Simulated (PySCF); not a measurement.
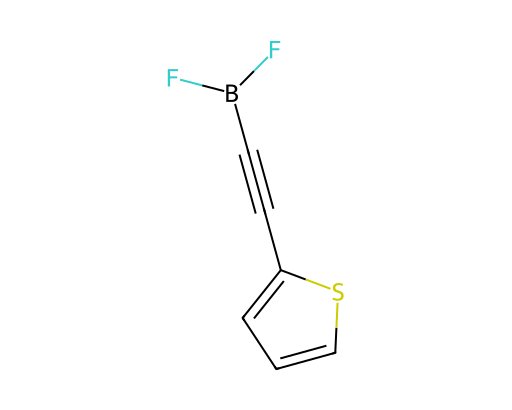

The geometry was computed by an optimisation with GFN2-xTB. No frequency run is at hand to confirm it as a minimum. Method: PBE0/pcSseg-1, gas phase (PySCF 2.14.0).

Q: What is the dipole moment?

A: 4.31 D.

Q: What is the HOMO–LUMO gap?

A: 4.96 eV.

Q: Give the HOMO energy (Kohn–Sham orbital) at this level.

A: −7.17 eV.

The geometry is semi-empirical. Around B such bond lengths and angles can be off by a tenth of an ångström or more and by several degrees, and values that hang on the shape move with them.

The PBE0/pcSseg-1 NMR shielding run behind this (13 atoms in its input) took 30 s (wall time) on one thread of Intel Xeon 6975P-C, with a peak memory of 0.84 GiB. The host was shared, so the time is rough.
